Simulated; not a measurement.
# Run report: Si2H8S, molecular dynamics (part 1 of 4)

Si2H8S, computed with RKS PBE0-D4/6-31G*.

It belongs to a series of runs on one base structure; here: dynamics from the highest image of the converged band. Figures and captions count atoms from 1; the log counts them from 0 in places.

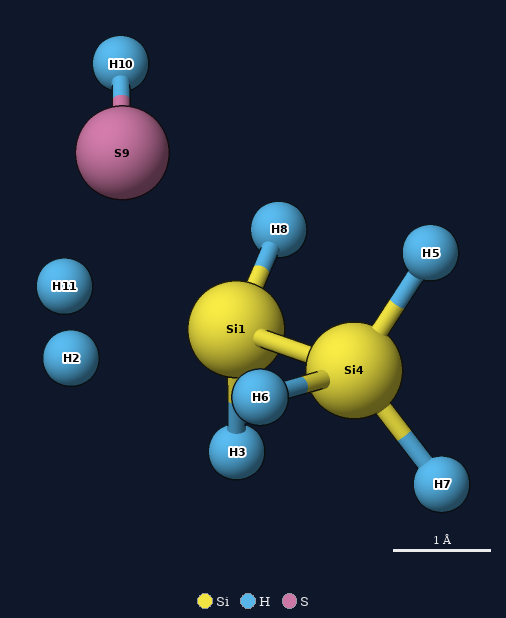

The structure as given in the input (ball-and-stick view, seen at an oblique angle; atoms are numbered from 1 in the order of the input). Bond lengths as drawn: H–S 1.35 Å, H–Si 1.48 to 1.51 Å and Si–Si 2.34 Å.

The input
```yaml
crystal:
  periodic: [false, false, false]
  atoms:
    - { symbol: Si, position_ang: [-0.32729, -0.001302, -0.098958] }
    - { symbol: H, position_ang: [0.063795, -0.281245, 1.57781] }
    - { symbol: H, position_ang: [1.181284, -0.036326, -0.15118] }
    - { symbol: Si, position_ang: [-1.011705, 2.05809, -0.962469] }
    - { symbol: H, position_ang: [-2.242387, 1.83536, -1.76572] }
    - { symbol: H, position_ang: [-1.317049, 2.951582, 0.188941] }
    - { symbol: H, position_ang: [0.049333, 2.690013, -1.799597] }
    - { symbol: H, position_ang: [-0.713064, -1.275815, -0.754281] }
    - { symbol: S, position_ang: [-2.565793, 0.0023, 1.160859] }
    - { symbol: H, position_ang: [-2.840427, -1.301542, 0.961423] }
    - { symbol: H, position_ang: [-0.837395, -0.246015, 1.676873] }
basis:
  gaussian: { orbitals: "6-31G*" }
hamiltonian:
  xc: pbe0
  dispersion: d4
md:
  timestep: 0.5
  n_steps: 152
  ensemble: nve
  temperature: 100.0
  initial_velocities: maxwell_boltzmann
  seed: 11546
```

Command:
```bash
dft run input.yaml --threads 1 --pin off --max-ram 2048MiB --backend cpu --events-out ev --progress --plain --runs-dir out
```

The program's output
```
Engine: dft, aarch64-unknown-linux-gnu
Functional definition: PBE0
  parameter a = 0.25
  parameter kappa = 0.804
  parameter beta = 0.06672455060314922
  exchange = (1 - a)*pbe_x(kappa = kappa, mu = beta*pi^2/3) + a*exact_x
  correlation = pbe_c(beta = beta)
793 factors; integrals over basis functions are off by at most 7.8e-4 eV
mean field evaluation 1: about -26705.0619 eV, gradient 1.5e1 eV
mean field evaluation 2: about -26704.6269 eV, gradient 1.9e1 eV
mean field evaluation 4: about -26705.8677 eV, gradient 6.6e-1 eV
mean field evaluation 8: about -26705.8865 eV, gradient 2.2e-2 eV
mean field -26705.88646052 eV, -981.4232255242 hartree, gradient 4.5e-5 eV, S^2 0.000000; 0 other end points of the search recorded, 0 dependent functions left out
the calculation of the forces begins
reference -26705.88648995 eV, -981.4232266058 hartree; 26, 26 occupied and 47, 47 virtual orbitals, 793 factors
md step     0: t =     0.00 fs  T =   100.0 K  F+E_penalty+E_count = -26706.10614925 eV  E_kin = 0.116334 eV  conserved = -26705.98981525 eV  (24 SCF iters)
these checks for a lower state are left out or cut short: starts, cluster_reference, orbital_swaps, neighbouring_geometries, increment
793 factors; integrals over basis functions are off by at most 7.7e-4 eV
mean field evaluation 16: about -26705.8659 eV, gradient 4.1e-1 eV
mean field -26705.88360073 eV, -981.4231204286 hartree, gradient 1.8e-5 eV, S^2 0.000000; 0 other end points of the search recorded, 0 dependent functions left out
the calculation of the forces begins
reference -26705.88363018 eV, -981.4231215111 hartree; 26, 26 occupied and 47, 47 virtual orbitals, 793 factors
md step     1: t =     0.50 fs  T =    97.7 K  F+E_penalty+E_count = -26706.10339356 eV  E_kin = 0.113607 eV  conserved = -26705.98978625 eV  (23 SCF iters)
[... from here on the SCF iterations and repeated set-up lines of each step are left out, up to the last step ...]
md step     2: t =     1.00 fs  T =    90.9 K  F+E_penalty+E_count = -26706.09539006 eV  E_kin = 0.105690 eV  conserved = -26705.98970013 eV  (23 SCF iters)
md step     3: t =     1.50 fs  T =    80.7 K  F+E_penalty+E_count = -26706.08350642 eV  E_kin = 0.093934 eV  conserved = -26705.98957207 eV  (23 SCF iters)
md step     4: t =     2.00 fs  T =    69.1 K  F+E_penalty+E_count = -26706.06976977 eV  E_kin = 0.080344 eV  conserved = -26705.98942623 eV  (23 SCF iters)
md step     5: t =     2.50 fs  T =    57.8 K  F+E_penalty+E_count = -26706.05648548 eV  E_kin = 0.067194 eV  conserved = -26705.98929103 eV  (23 SCF iters)
md step     6: t =     3.00 fs  T =    48.7 K  F+E_penalty+E_count = -26706.04579091 eV  E_kin = 0.056598 eV  conserved = -26705.98919249 eV  (22 SCF iters)
md step     7: t =     3.50 fs  T =    43.1 K  F+E_penalty+E_count = -26706.03924280 eV  E_kin = 0.050094 eV  conserved = -26705.98914898 eV  (22 SCF iters)
md step     8: t =     4.00 fs  T =    41.6 K  F+E_penalty+E_count = -26706.03753119 eV  E_kin = 0.048365 eV  conserved = -26705.98916576 eV  (22 SCF iters)
md step     9: t =     4.50 fs  T =    44.0 K  F+E_penalty+E_count = -26706.04039009 eV  E_kin = 0.051154 eV  conserved = -26705.98923628 eV  (23 SCF iters)
md step    10: t =     5.00 fs  T =    49.3 K  F+E_penalty+E_count = -26706.04670882 eV  E_kin = 0.057367 eV  conserved = -26705.98934224 eV  (23 SCF iters)
md step    11: t =     5.50 fs  T =    56.2 K  F+E_penalty+E_count = -26706.05481139 eV  E_kin = 0.065350 eV  conserved = -26705.98946107 eV  (23 SCF iters)
md step    12: t =     6.00 fs  T =    63.0 K  F+E_penalty+E_count = -26706.06281635 eV  E_kin = 0.073247 eV  conserved = -26705.98956952 eV  (23 SCF iters)
md step    13: t =     6.50 fs  T =    68.2 K  F+E_penalty+E_count = -26706.06899942 eV  E_kin = 0.079350 eV  conserved = -26705.98964924 eV  (24 SCF iters)
md step    14: t =     7.00 fs  T =    70.8 K  F+E_penalty+E_count = -26706.07208690 eV  E_kin = 0.082398 eV  conserved = -26705.98968852 eV  (24 SCF iters)
md step    15: t =     7.50 fs  T =    70.3 K  F+E_penalty+E_count = -26706.07144537 eV  E_kin = 0.081762 eV  conserved = -26705.98968341 eV  (24 SCF iters)
md step    16: t =     8.00 fs  T =    66.6 K  F+E_penalty+E_count = -26706.06715454 eV  E_kin = 0.077519 eV  conserved = -26705.98963583 eV  (24 SCF iters)
md step    17: t =     8.50 fs  T =    60.5 K  F+E_penalty+E_count = -26706.05997416 eV  E_kin = 0.070420 eV  conserved = -26705.98955375 eV  (24 SCF iters)
md step    18: t =     9.00 fs  T =    53.1 K  F+E_penalty+E_count = -26706.05121499 eV  E_kin = 0.061765 eV  conserved = -26705.98945012 eV  (24 SCF iters)
md step    19: t =     9.50 fs  T =    45.7 K  F+E_penalty+E_count = -26706.04253095 eV  E_kin = 0.053190 eV  conserved = -26705.98934125 eV  (24 SCF iters)
md step    20: t =    10.00 fs  T =    39.9 K  F+E_penalty+E_count = -26706.03565576 eV  E_kin = 0.046410 eV  conserved = -26705.98924546 eV  (25 SCF iters)
md step    21: t =    10.50 fs  T =    36.9 K  F+E_penalty+E_count = -26706.03211485 eV  E_kin = 0.042936 eV  conserved = -26705.98917884 eV  (24 SCF iters)
md step    22: t =    11.00 fs  T =    37.7 K  F+E_penalty+E_count = -26706.03296537 eV  E_kin = 0.043812 eV  conserved = -26705.98915342 eV  (24 SCF iters)
md step    23: t =    11.50 fs  T =    42.5 K  F+E_penalty+E_count = -26706.03861353 eV  E_kin = 0.049441 eV  conserved = -26705.98917303 eV  (24 SCF iters)
md step    24: t =    12.00 fs  T =    51.2 K  F+E_penalty+E_count = -26706.04875907 eV  E_kin = 0.059528 eV  conserved = -26705.98923137 eV  (23 SCF iters)
md step    25: t =    12.50 fs  T =    62.9 K  F+E_penalty+E_count = -26706.06248711 eV  E_kin = 0.073172 eV  conserved = -26705.98931496 eV  (23 SCF iters)
md step    26: t =    13.00 fs  T =    76.6 K  F+E_penalty+E_count = -26706.07848209 eV  E_kin = 0.089077 eV  conserved = -26705.98940541 eV  (23 SCF iters)
md step    27: t =    13.50 fs  T =    91.0 K  F+E_penalty+E_count = -26706.09531403 eV  E_kin = 0.105829 eV  conserved = -26705.98948504 eV  (23 SCF iters)
md step    28: t =    14.00 fs  T =   105.0 K  F+E_penalty+E_count = -26706.11172213 eV  E_kin = 0.122182 eV  conserved = -26705.98953976 eV  (23 SCF iters)
md step    29: t =    14.50 fs  T =   118.0 K  F+E_penalty+E_count = -26706.12683923 eV  E_kin = 0.137278 eV  conserved = -26705.98956134 eV  (23 SCF iters)
md step    30: t =    15.00 fs  T =   129.6 K  F+E_penalty+E_count = -26706.14032291 eV  E_kin = 0.150775 eV  conserved = -26705.98954804 eV  (23 SCF iters)
md step    31: t =    15.50 fs  T =   140.0 K  F+E_penalty+E_count = -26706.15239014 eV  E_kin = 0.162887 eV  conserved = -26705.98950316 eV  (23 SCF iters)
md step    32: t =    16.00 fs  T =   149.9 K  F+E_penalty+E_count = -26706.16377193 eV  E_kin = 0.174339 eV  conserved = -26705.98943340 eV  (24 SCF iters)
md step    33: t =    16.50 fs  T =   160.1 K  F+E_penalty+E_count = -26706.17560692 eV  E_kin = 0.186258 eV  conserved = -26705.98934854 eV  (24 SCF iters)
md step    34: t =    17.00 fs  T =   171.9 K  F+E_penalty+E_count = -26706.18928474 eV  E_kin = 0.200023 eV  conserved = -26705.98926190 eV  (24 SCF iters)
md step    35: t =    17.50 fs  T =   186.6 K  F+E_penalty+E_count = -26706.20624643 eV  E_kin = 0.217060 eV  conserved = -26705.98918692 eV  (24 SCF iters)
md step    36: t =    18.00 fs  T =   205.1 K  F+E_penalty+E_count = -26706.22777236 eV  E_kin = 0.238637 eV  conserved = -26705.98913568 eV  (24 SCF iters)
md step    37: t =    18.50 fs  T =   228.4 K  F+E_penalty+E_count = -26706.25479802 eV  E_kin = 0.265683 eV  conserved = -26705.98911456 eV  (24 SCF iters)
md step    38: t =    19.00 fs  T =   256.8 K  F+E_penalty+E_count = -26706.28781314 eV  E_kin = 0.298691 eV  conserved = -26705.98912232 eV  (24 SCF iters)
md step    39: t =    19.50 fs  T =   290.3 K  F+E_penalty+E_count = -26706.32686855 eV  E_kin = 0.337715 eV  conserved = -26705.98915316 eV  (24 SCF iters)
md step    40: t =    20.00 fs  T =   328.7 K  F+E_penalty+E_count = -26706.37164931 eV  E_kin = 0.382447 eV  conserved = -26705.98920269 eV  (24 SCF iters)
md step    41: t =    20.50 fs  T =   371.6 K  F+E_penalty+E_count = -26706.42152220 eV  E_kin = 0.432249 eV  conserved = -26705.98927290 eV  (24 SCF iters)
md step    42: t =    21.00 fs  T =   417.9 K  F+E_penalty+E_count = -26706.47549118 eV  E_kin = 0.486121 eV  conserved = -26705.98936998 eV  (24 SCF iters)
md step    43: t =    21.50 fs  T =   466.4 K  F+E_penalty+E_count = -26706.53211411 eV  E_kin = 0.542623 eV  conserved = -26705.98949116 eV  (24 SCF iters, 3 dispersion substeps)
md step    44: t =    22.00 fs  T =   515.7 K  F+E_penalty+E_count = -26706.58955978 eV  E_kin = 0.599945 eV  conserved = -26705.98961523 eV  (27 SCF iters, 3 dispersion substeps)
md step    45: t =    22.50 fs  T =   564.1 K  F+E_penalty+E_count = -26706.64594643 eV  E_kin = 0.656240 eV  conserved = -26705.98970637 eV  (27 SCF iters, 3 dispersion substeps)
md step    46: t =    23.00 fs  T =   610.4 K  F+E_penalty+E_count = -26706.69989429 eV  E_kin = 0.710161 eV  conserved = -26705.98973342 eV  (27 SCF iters, 3 dispersion substeps)
md step    47: t =    23.50 fs  T =   654.4 K  F+E_penalty+E_count = -26706.75101834 eV  E_kin = 0.761332 eV  conserved = -26705.98968600 eV  (27 SCF iters, 3 dispersion substeps)
md step    48: t =    24.00 fs  T =   696.7 K  F+E_penalty+E_count = -26706.80009470 eV  E_kin = 0.810513 eV  conserved = -26705.98958154 eV  (27 SCF iters, 3 dispersion substeps)
md step    49: t =    24.50 fs  T =   738.7 K  F+E_penalty+E_count = -26706.84880474 eV  E_kin = 0.859349 eV  conserved = -26705.98945548 eV  (27 SCF iters, 3 dispersion substeps)
md step    50: t =    25.00 fs  T =   782.1 K  F+E_penalty+E_count = -26706.89918224 eV  E_kin = 0.909835 eV  conserved = -26705.98934758 eV  (27 SCF iters, 3 dispersion substeps)
md step    51: t =    25.50 fs  T =   828.4 K  F+E_penalty+E_count = -26706.95298740 eV  E_kin = 0.963699 eV  conserved = -26705.98928832 eV  (24 SCF iters, 3 dispersion substeps)
md step    52: t =    26.00 fs  T =   878.5 K  F+E_penalty+E_count = -26707.01122871 eV  E_kin = 1.021940 eV  conserved = -26705.98928843 eV  (24 SCF iters, 3 dispersion substeps)
md step    53: t =    26.50 fs  T =   932.4 K  F+E_penalty+E_count = -26707.07398638 eV  E_kin = 1.084649 eV  conserved = -26705.98933746 eV  (24 SCF iters, 3 dispersion substeps)
md step    54: t =    27.00 fs  T =   989.5 K  F+E_penalty+E_count = -26707.14056662 eV  E_kin = 1.151155 eV  conserved = -26705.98941140 eV  (24 SCF iters, 3 dispersion substeps)
md step    55: t =    27.50 fs  T =  1049.0 K  F+E_penalty+E_count = -26707.20986211 eV  E_kin = 1.220374 eV  conserved = -26705.98948798 eV  (23 SCF iters, 3 dispersion substeps)
md step    56: t =    28.00 fs  T =  1109.8 K  F+E_penalty+E_count = -26707.28067247 eV  E_kin = 1.291110 eV  conserved = -26705.98956295 eV  (23 SCF iters, 3 dispersion substeps)
md step    57: t =    28.50 fs  T =  1170.9 K  F+E_penalty+E_count = -26707.35176203 eV  E_kin = 1.362111 eV  conserved = -26705.98965152 eV  (23 SCF iters, 3 dispersion substeps)
md step    58: t =    29.00 fs  T =  1230.9 K  F+E_penalty+E_count = -26707.42166768 eV  E_kin = 1.431906 eV  conserved = -26705.98976156 eV  (23 SCF iters, 3 dispersion substeps)
md step    59: t =    29.50 fs  T =  1288.3 K  F+E_penalty+E_count = -26707.48858805 eV  E_kin = 1.498712 eV  conserved = -26705.98987606 eV  (23 SCF iters, 3 dispersion substeps)
md step    60: t =    30.00 fs  T =  1341.6 K  F+E_penalty+E_count = -26707.55066246 eV  E_kin = 1.560710 eV  conserved = -26705.98995213 eV  (23 SCF iters, 3 dispersion substeps)
md step    61: t =    30.50 fs  T =  1389.7 K  F+E_penalty+E_count = -26707.60662163 eV  E_kin = 1.616671 eV  conserved = -26705.98995058 eV  (23 SCF iters, 3 dispersion substeps)
md step    62: t =    31.00 fs  T =  1432.5 K  F+E_penalty+E_count = -26707.65639736 eV  E_kin = 1.666537 eV  conserved = -26705.98986061 eV  (25 SCF iters, 3 dispersion substeps)
md step    63: t =    31.50 fs  T =  1471.3 K  F+E_penalty+E_count = -26707.70129068 eV  E_kin = 1.711583 eV  conserved = -26705.98970784 eV  (23 SCF iters, 3 dispersion substeps)
md step    64: t =    32.00 fs  T =  1507.8 K  F+E_penalty+E_count = -26707.74357899 eV  E_kin = 1.754036 eV  conserved = -26705.98954277 eV  (23 SCF iters, 3 dispersion substeps)
md step    65: t =    32.50 fs  T =  1544.1 K  F+E_penalty+E_count = -26707.78574871 eV  E_kin = 1.796332 eV  conserved = -26705.98941627 eV  (23 SCF iters, 3 dispersion substeps)
md step    66: t =    33.00 fs  T =  1581.9 K  F+E_penalty+E_count = -26707.82970415 eV  E_kin = 1.840343 eV  conserved = -26705.98936116 eV  (23 SCF iters, 3 dispersion substeps)
md step    67: t =    33.50 fs  T =  1621.9 K  F+E_penalty+E_count = -26707.87625765 eV  E_kin = 1.886868 eV  conserved = -26705.98939006 eV  (23 SCF iters, 3 dispersion substeps)
md step    68: t =    34.00 fs  T =  1663.8 K  F+E_penalty+E_count = -26707.92500145 eV  E_kin = 1.935528 eV  conserved = -26705.98947379 eV  (23 SCF iters, 3 dispersion substeps)
md step    69: t =    34.50 fs  T =  1706.3 K  F+E_penalty+E_count = -26707.97462451 eV  E_kin = 1.985039 eV  conserved = -26705.98958525 eV  (23 SCF iters, 3 dispersion substeps)
md step    70: t =    35.00 fs  T =  1748.2 K  F+E_penalty+E_count = -26708.02340889 eV  E_kin = 2.033717 eV  conserved = -26705.98969192 eV  (23 SCF iters, 3 dispersion substeps)
md step    71: t =    35.50 fs  T =  1787.9 K  F+E_penalty+E_count = -26708.06971939 eV  E_kin = 2.079936 eV  conserved = -26705.98978305 eV  (23 SCF iters, 3 dispersion substeps)
md step    72: t =    36.00 fs  T =  1824.3 K  F+E_penalty+E_count = -26708.11216328 eV  E_kin = 2.122293 eV  conserved = -26705.98987052 eV  (23 SCF iters, 3 dispersion substeps)
md step    73: t =    36.50 fs  T =  1856.3 K  F+E_penalty+E_count = -26708.14943141 eV  E_kin = 2.159469 eV  conserved = -26705.98996221 eV  (23 SCF iters, 3 dispersion substeps)
md step    74: t =    37.00 fs  T =  1882.6 K  F+E_penalty+E_count = -26708.18018236 eV  E_kin = 2.190138 eV  conserved = -26705.99004401 eV  (23 SCF iters, 3 dispersion substeps)
md step    75: t =    37.50 fs  T =  1902.5 K  F+E_penalty+E_count = -26708.20328345 eV  E_kin = 2.213208 eV  conserved = -26705.99007513 eV  (23 SCF iters, 3 dispersion substeps)
md step    76: t =    38.00 fs  T =  1915.5 K  F+E_penalty+E_count = -26708.21838814 eV  E_kin = 2.228364 eV  conserved = -26705.99002457 eV  (23 SCF iters, 3 dispersion substeps)
md step    77: t =    38.50 fs  T =  1922.5 K  F+E_penalty+E_count = -26708.22641023 eV  E_kin = 2.236518 eV  conserved = -26705.98989268 eV  (23 SCF iters, 3 dispersion substeps)
md step    78: t =    39.00 fs  T =  1925.3 K  F+E_penalty+E_count = -26708.22951523 eV  E_kin = 2.239799 eV  conserved = -26705.98971653 eV  (23 SCF iters, 3 dispersion substeps)
md step    79: t =    39.50 fs  T =  1926.3 K  F+E_penalty+E_count = -26708.23054933 eV  E_kin = 2.240998 eV  conserved = -26705.98955163 eV  (23 SCF iters, 3 dispersion substeps)
md step    80: t =    40.00 fs  T =  1927.8 K  F+E_penalty+E_count = -26708.23217205 eV  E_kin = 2.242724 eV  conserved = -26705.98944828 eV  (23 SCF iters, 3 dispersion substeps)
md step    81: t =    40.50 fs  T =  1931.2 K  F+E_penalty+E_count = -26708.23607249 eV  E_kin = 2.246640 eV  conserved = -26705.98943204 eV  (22 SCF iters, 3 dispersion substeps)
md step    82: t =    41.00 fs  T =  1936.7 K  F+E_penalty+E_count = -26708.24257034 eV  E_kin = 2.253074 eV  conserved = -26705.98949605 eV  (22 SCF iters, 3 dispersion substeps)
md step    83: t =    41.50 fs  T =  1943.6 K  F+E_penalty+E_count = -26708.25072206 eV  E_kin = 2.261116 eV  conserved = -26705.98960647 eV  (22 SCF iters, 3 dispersion substeps)
md step    84: t =    42.00 fs  T =  1950.5 K  F+E_penalty+E_count = -26708.25884935 eV  E_kin = 2.269131 eV  conserved = -26705.98971807 eV  (24 SCF iters, 3 dispersion substeps)
md step    85: t =    42.50 fs  T =  1955.9 K  F+E_penalty+E_count = -26708.26522995 eV  E_kin = 2.275430 eV  conserved = -26705.98979968 eV  (23 SCF iters, 3 dispersion substeps)
md step    86: t =    43.00 fs  T =  1958.8 K  F+E_penalty+E_count = -26708.26858295 eV  E_kin = 2.278734 eV  conserved = -26705.98984880 eV  (23 SCF iters, 3 dispersion substeps)
md step    87: t =    43.50 fs  T =  1958.3 K  F+E_penalty+E_count = -26708.26810414 eV  E_kin = 2.278215 eV  conserved = -26705.98988926 eV  (23 SCF iters, 3 dispersion substeps)
md step    88: t =    44.00 fs  T =  1954.0 K  F+E_penalty+E_count = -26708.26311974 eV  E_kin = 2.273176 eV  conserved = -26705.98994384 eV  (24 SCF iters, 3 dispersion substeps)
md step    89: t =    44.50 fs  T =  1945.1 K  F+E_penalty+E_count = -26708.25276856 eV  E_kin = 2.262762 eV  conserved = -26705.99000635 eV  (23 SCF iters, 3 dispersion substeps)
md step    90: t =    45.00 fs  T =  1930.7 K  F+E_penalty+E_count = -26708.23611265 eV  E_kin = 2.246072 eV  conserved = -26705.99004082 eV  (24 SCF iters, 3 dispersion substeps)
```

Time and hardware: the PBE0-D4/6-31G* dynamics run behind this (11 atoms in its input) took 8.4 min on one thread of Arm Neoverse V2, with a peak memory of 0.15 GiB. The host was shared, so the time is rough. The program was a development build.
